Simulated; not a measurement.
CH2BrFSn

Input file:

```
crystal:
  periodic: [false, false, false]
  atoms:
    - {symbol: C, position_ang: [-0.791619, -0.333230, -0.338162]}
    - {symbol: Br, position_ang: [-0.607594, -0.309356, 1.631468]}
    - {symbol: F, position_ang: [1.564133, 1.537800, -0.737075]}
    - {symbol: Sn, position_ang: [1.433951, -0.407489, -0.497471]}
    - {symbol: H, position_ang: [-1.263891, 0.615583, -0.622457]}
    - {symbol: H, position_ang: [-1.416650, -1.199538, -0.587621]}
basis:
  gaussian: {orbitals: def2-TZVPD}
hamiltonian: {xc: {name: PBE0}}
output: {forces: true, orbitals: {seedname: orbitals}}
```

Run with:

```sh
dft run input.yaml --threads 1 --pin off --max-ram 2610MiB --events-out events.jsonl --progress --plain --runs-dir runs
```

Geometry: PBE0-D3(BJ)/def2-SVP; core potentials replace the inner electrons of Sn.

All numbers below come from isolated molecule in a Gaussian basis; Kohn-Sham density functional theory, functional PBE0.

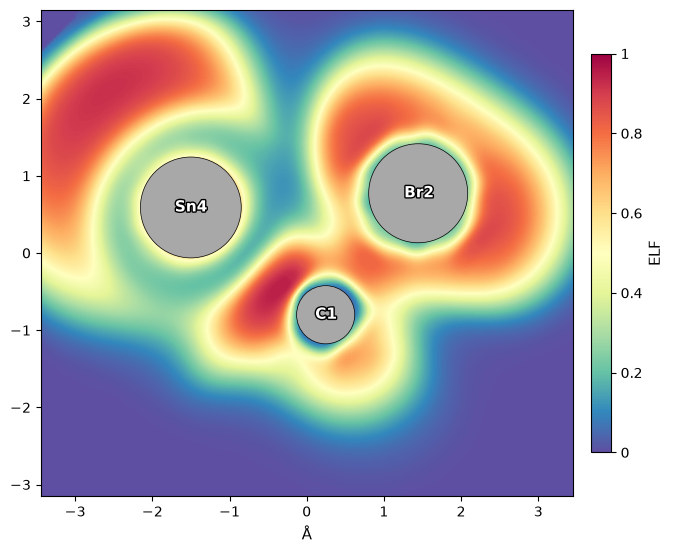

Figure 1. ELF on the plane of atoms C1, Sn4 and Br2. Grey discs cover the atomic cores.

**Read the bonding off the picture.**

- The section cuts through C, Br and Sn sites.
- C–Br (1.98 Å): the ELF peaks at about 0.80 between the atoms, as expected for a shared electron pair.
- C–Sn (2.23 Å): the ELF peaks at about 0.95 in the valence shell of C, 0.6 Å from its nucleus, and drops to about 0.20 between the two atoms.
- Sn–Br (2.95 Å): the ELF peaks at about 0.65 in the valence shell of Br, 1.0 Å from its nucleus, and drops to about 0.15 between the two atoms.
- The ELF also peaks beside Br2, away from the bonds: lone-pair regions.

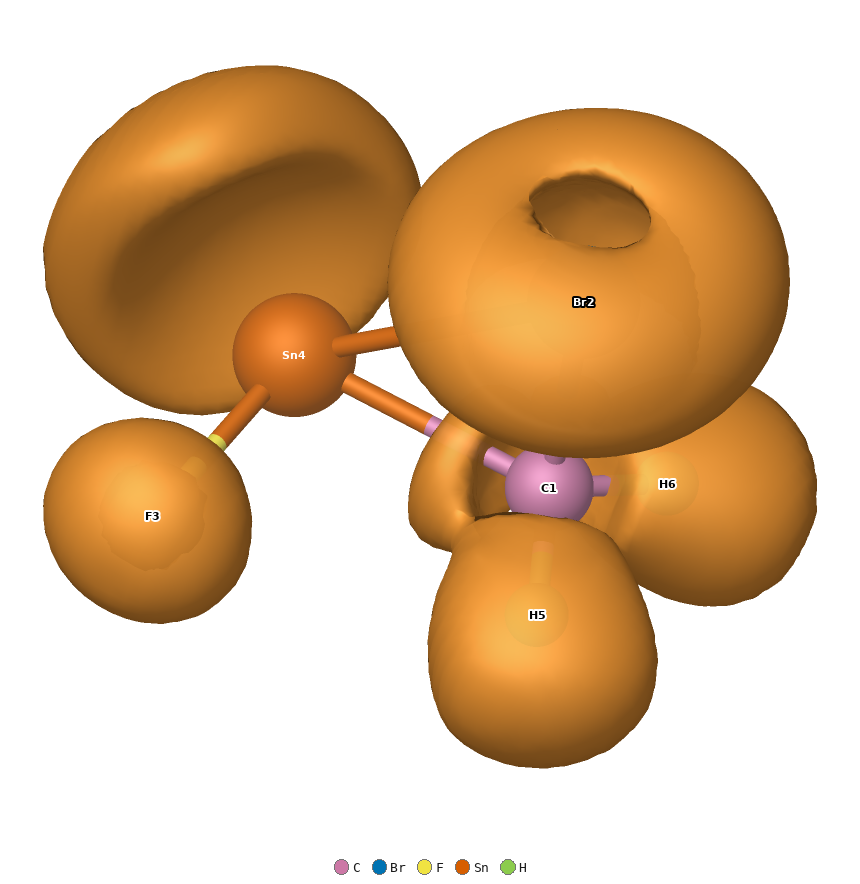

Figure 2. Isosurface of the electron localisation function at 0.75 (orange), seen at a tilt. Only the valence region is drawn (cores and ρ < 0.01 e/Å³ removed).

**Where are the electrons localised?**

At this value the surface marks out one region between bonded Br–C atoms (shared pairs), one lobe on Sn, pointing away from the bonds (lone pairs), one region wrapped around Br (its valence shell), one region wrapped around F (its valence shell) and one joined region spread over several atoms (C, H), in which their bonds and any lone pairs are merged. Along the contacts the grid gives the following. Sn–F (1.96 Å): the ELF peaks at about 0.80 in the valence shell of F, 0.5 Å from its nucleus, and drops to about 0.15 between the two atoms.

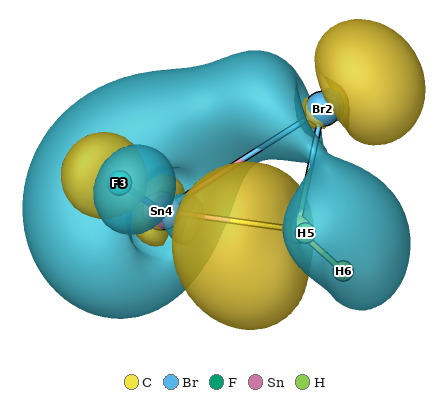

Figure 3. One frontier orbital at ±0.06 Å⁻³ᐟ² (yellow and cyan are the two phases), seen at a tilt.

**Which orbital is it: HOMO or LUMO?**

The HOMO, at −7.13 eV. By Hirshfeld shares it lies mainly on Sn4 (about 45 %), C1 (about 30 %) and Br2 (about 10 %).

Timing: the run behind this (6 atoms in its input) needed 44 s on one thread of AMD EPYC (Zen 3). The host was shared with other jobs. The program was a development build.
